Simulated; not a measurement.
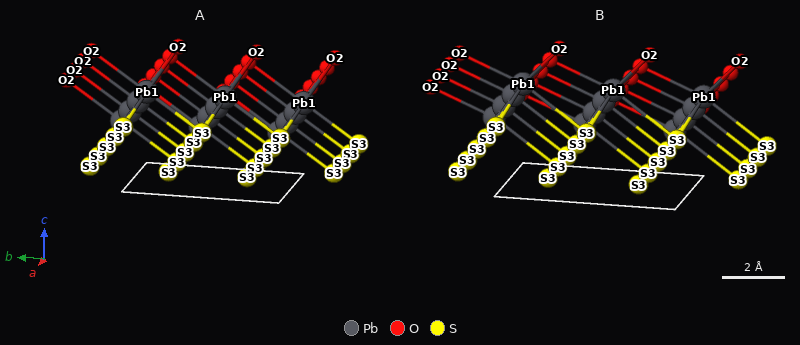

Two geometries of a slab of composition PbSO (coarse preliminary run), drawn at one scale. One is the start of a relaxation, the other its converged end. The picture is a ball-and-stick view of the 3 × 2 repeat of the cell, outlined in the plane, without the vacuum, seen from a free direction.

Level of theory: DFT PBE+D3(BJ), scalar-relativistic, plane waves, PAW. Settings: plane-wave cutoff 420 eV; k-point mesh 9 × 9 × 1; occupations gaussian; smearing width 0.1 eV; no spin polarisation; cell and atoms relaxed; force threshold 0.05 eV/Å; at most 80 steps.

Which geometry has the lower energy?

Structure B is the relaxed one. Over 8 accepted moves (10 points after the start) the energy falls by 3.426 eV per cell of the calculation. Largest force component: 10 eV/Å at the start, 0.0012 eV/Å at the end. The SCF was repeated twice at an unchanged geometry on a basis and grid sized afresh for the cell, which shifted the energy by 96.3 meV per cell of the calculation at most. The largest move relative to the cell and the layer's centre is that of Pb1, 0.21 Å along the normal (+c). Largest moves by element: Pb 0.21 Å, O 0.14 Å, S 0.07 Å. In the plane the drawn cell goes a 9.417 → 10.835 Å (+15.1 %), b 6.278 → 7.223 Å (+15.1 %). Some distances before and after: Pb1–S3 2.249 → 2.632 Å, Pb1–O2 2.249 → 2.306 Å. Bond angles that change, for instance: O2–Pb1–O2 88.5° → 103.1°, Pb1–O2–Pb1 88.5° → 103.1°, O2–Pb1–S3 180.0° → 167.7°.

The PBE+D3(BJ) cell relaxation behind this (3 atoms in its input) took 1.7 min of wall time on one thread (processor not recorded). The program was a development build.
